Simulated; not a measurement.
# CH₂BGaN (SMILES [CH2][B][N][Ga]) (doublet): what the fields show

Input

```
basis:
  gaussian: {orbitals: def2-TZVPD}
crystal:
  periodic: [false, false, false]
  atoms:
    - {symbol: C, position_ang: [-1.688629, 0.730775, -0.674128]}
    - {symbol: B, position_ang: [-2.035265, 0.405815, 0.735937]}
    - {symbol: Ga, position_ang: [-2.772850, -0.289434, 3.766633]}
    - {symbol: "N", position_ang: [-2.335268, 0.124038, 1.958599]}
    - {symbol: H, position_ang: [-0.668028, 0.611372, -1.071057]}
    - {symbol: H, position_ang: [-2.434933, 1.107085, -1.391652]}
magnetization: {spin_polarized: true, initial_magnetization: 1}
hamiltonian: {xc: {name: PBE0}}
output: {forces: true, orbitals: {seedname: orbitals}}
```

Command:

```sh
dft run input.yaml --threads 2 --pin off --max-ram 4350MiB --events-out events.jsonl --progress --plain --runs-dir runs
```

Geometry: BLYP-D3(BJ)/def2-SVP.

These are results of an electronic-structure code, isolated molecule in a Gaussian basis; Kohn-Sham density functional theory, functional PBE0, not measurements.

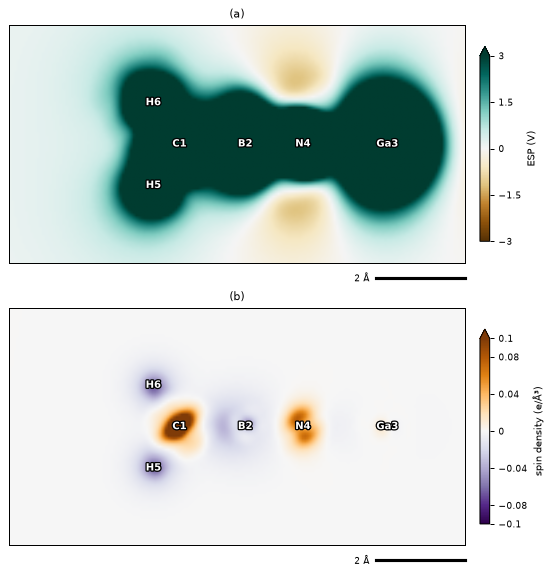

Figure 1. (a) molecular electrostatic potential; (b) spin density on the molecular plane.

### What does the map show?

- Atoms in the plane: C, B, Ga, N and H.
- The unpaired spin (1 electron) lies mostly on C1 (about 0.7) and N4 (about 0.2), in electrons by Hirshfeld's partition.
- In this plane, outside the dense part of the molecule, the potential is most negative (−1.2 V) near N4.

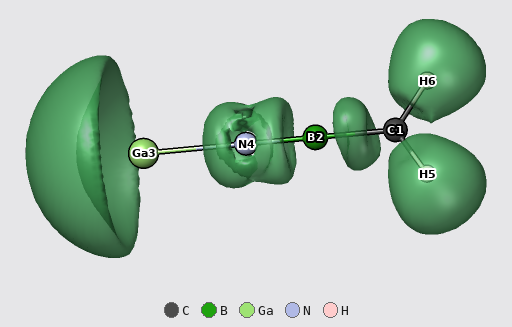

Figure 2. Isosurface of the ELF at 0.8 (green), seen at a tilt. Core shells and regions of very low density are left out.

### Where are the electrons localised?

The surface consists of one region between bonded B–C atoms (shared pairs), two regions around hydrogen nuclei, one region on N in which the atom's valence shell and bonds are merged and one lobe on Ga, pointing away from the bonds (non-bonding electrons). Profiles from the grid: B–N (1.29 Å): the ELF peaks at about 0.90 between the atoms (a polar covalent bond). C–B (1.49 Å): the ELF peaks at about 0.95 between the atoms, as expected for localised, covalent bonding.

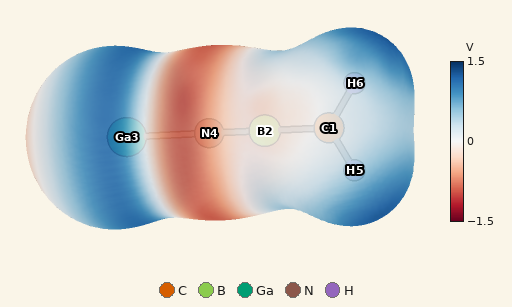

Figure 3. The molecular electrostatic potential painted on the density surface at 0.002 e/bohr³, seen at a tilt; the colour scale runs from red (negative) to blue (positive).

### Which sites attract a positive test charge, and which a negative one?

A positive charge is drawn to the negative regions and a negative charge to the positive ones. The most negative region (about −0.9 V, or −21 kcal/mol for a unit charge) lies over N4, the most positive (about +1.2 V, or +28 kcal/mol for a unit charge) over H5 and H6.

Timing: the run behind this (6 atoms in its input) took 6.9 s of wall time on 2 threads of Intel Xeon at 2.7 GHz. The host was shared with other jobs. The program was a development build.
